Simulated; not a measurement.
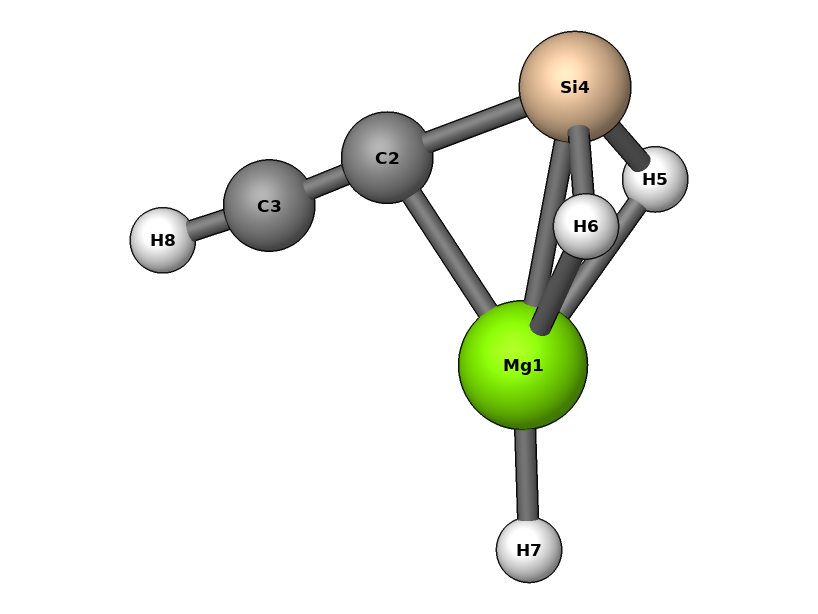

The questions are on Mulliken charges. The computed structure is the end point of a PBE0-D4/def2-TZVP optimisation. No frequency run is at hand to confirm it as a minimum. Properties computed with RKS PBE0-D4/def2-TZVP.

### Which atom carries the highest charge (most positive or least negative)?

Mg1 (0.42 e).

### And the lowest?

C3 (−0.25 e).

Give the Mulliken charges atom by atom.

| atom | value (e) |
| --- | --- |
| Mg1 | 0.42 |
| C2 | −0.09 |
| C3 | −0.25 |
| Si4 | −0.06 |
| H5 | −0.03 |
| H6 | −0.03 |
| H7 | −0.13 |
| H8 | 0.19 |

Mulliken values depend strongly on the basis set and can even reverse the polarity of a bond.

Cost: the PBE0-D4/def2-TZVP run behind this (8 atoms in its input) took 30 s on 2 threads of Arm Neoverse V1. The host was shared with other jobs. The program was a development build.
